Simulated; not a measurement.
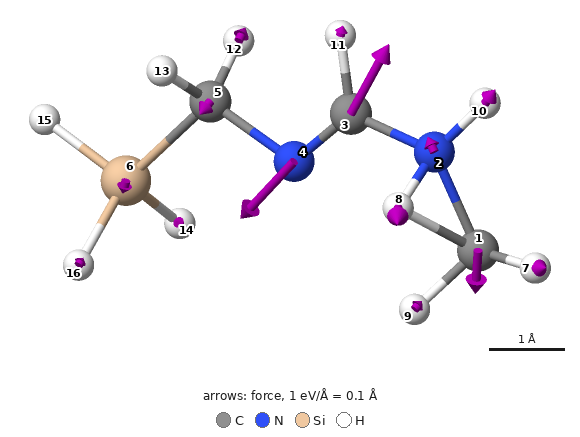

Starting geometry of C$_{3}$H$_{10}$N$_{2}$Si with the computed forces as purple arrows. Style: ball-and-stick. Shown at a tilt.

The run was meant to prepare an end point of a later path (hydrogen shift) calculation, from a guessed geometry; whether the relaxed structure still is that end point isn't judged here.

All numbers below come from an electronic-structure code, RKS PBE/STO-3G. Settings: no spin polarisation; force threshold 0.02 eV/Å; at most 50 steps.

Is this structure relaxed? If not, where do the atoms go?

It isn't relaxed: the largest force vector, on N4, is 12.60 eV/Å. The final displacements have little in common with the starting forces (cosine between the two patterns −0.05). The largest move after the best rigid fit is that of H7, 2.19 Å. By element the largest moves are H 2.19 Å, N 1.10 Å, Si 0.39 Å, C 0.36 Å. Among the contacts that change: C1–H8 1.472 → 2.163 Å, N2–C3 1.391 → 1.567 Å, C3–N4 1.193 → 1.327 Å, C1–H7 1.051 → 1.120 Å. Among the angles between lasting bonds that change: C1–N2–H8 69.3° → 110.7°, H8–N2–H10 127.5° → 106.6°, N2–C3–N4 125.1° → 114.7°. Among other motions, groups turn about N4–C5 by about 65°. Over 28 geometry steps the energy falls by 4.233 eV. Largest force component: 11 eV/Å at the start, 0.011 eV/Å at the end.

Limits of the set-up: STO-3G is a minimal basis, so the numbers are rough.

Timing: the PBE/STO-3G relaxation behind this (16 atoms in its input) took 50 s of wall time on one thread of AMD EPYC 9R45 (Zen 5), with a peak memory of 0.14 GiB. Command: `dft run input.yaml --threads 1 --pin off --max-ram 2048MiB --backend cpu --events-out ev --progress --plain --runs-dir out`. The host was shared with other jobs. The program was a development build.
